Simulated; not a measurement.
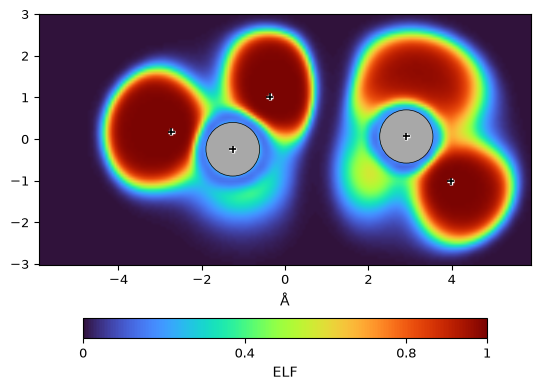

The ELF on a plane through atoms (crosses mark nuclei in the plane; grey discs cover the cores).

Theory: RKS PBE0-D4/def2-TZVPPD.

Candidates:
A. GeH₄
B. H₂S···CH₂F₂
C. GeH₄···AsH₃

> Which system is this?

Candidate C: GeH₄···AsH₃ on the plane of atoms H4, Ge1 and H5, which holds Ge, H and As. Ge1···As6 (4.18 Å): the ELF dips to about 0 between them (a weak contact between the two molecules). As–H (1.52 Å): the ELF climbs to about 1 towards the hydrogen, as it does in any bond to H.

Cost: 3 timed runs behind this (PBE0-D4/def2-TZVPPD) took 0.35 to 2.7 s of wall time each, on 4 threads of various AMD EPYC and Intel Xeon processors. Shared hosts; development build.
